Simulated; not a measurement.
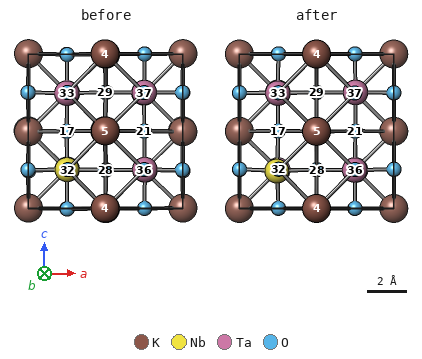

The structure of a defect cell of composition K7NbTa7O24 (cell charge +1) before (left) and after (right) a relaxation, at one scale.

Style: ball-and-stick. Shown: the cell of the calculation, along the b axis.

Computed with an electronic-structure code, DFT, PBEsol, PAW, plane waves. Set-up: plane-wave cutoff 420 eV; k-point mesh 1 × 1 × 1; mesh shifted by (0.25, 0.25, 0.25); no spin polarisation; atoms relaxed in a fixed cell; force threshold 0.03 eV/Å; at most 80 steps.

Q: Summarise the run.

A: The Nb atom moves most: 0.12 Å along [−1 −1 −1]. Largest moves by element: Nb 0.12 Å, Ta 0.08 Å, O 0.08 Å, K 0.07 Å. The cell stays as it was. Near-neighbour distances that change, for instance: Nb–O 1.948 → 2.070 Å, K–O 2.719 → 2.829 Å, Nb–O 2.034 → 1.925 Å, K–Nb 3.442 → 3.548 Å. Bond angles that change, for instance: O–Nb–O 179.4° → 173.4°, O–Nb–O 89.4° → 95.3°, O–Ta–O 93.3° → 87.9°. Over 5 accepted moves (7 points after the start) the energy falls by 0.451 eV per cell of the calculation. Largest force component: 1.7 eV/Å at the start, 0.0082 eV/Å at the end. The line search rejected the trial step at point 4 of the run. 1 step only repeated the SCF at the same geometry. The run took 21 s on 1 × NVIDIA H100 80GB HBM3 with 2 threads of AMD EPYC 7R13 Processor, peak memory 1.3 GiB.

Limits of the set-up: the periodic images lie only 8.0 Å apart, so the values are limited by the cell's size; the cell is charged, on a uniform background, and energies carry no finite-size correction.
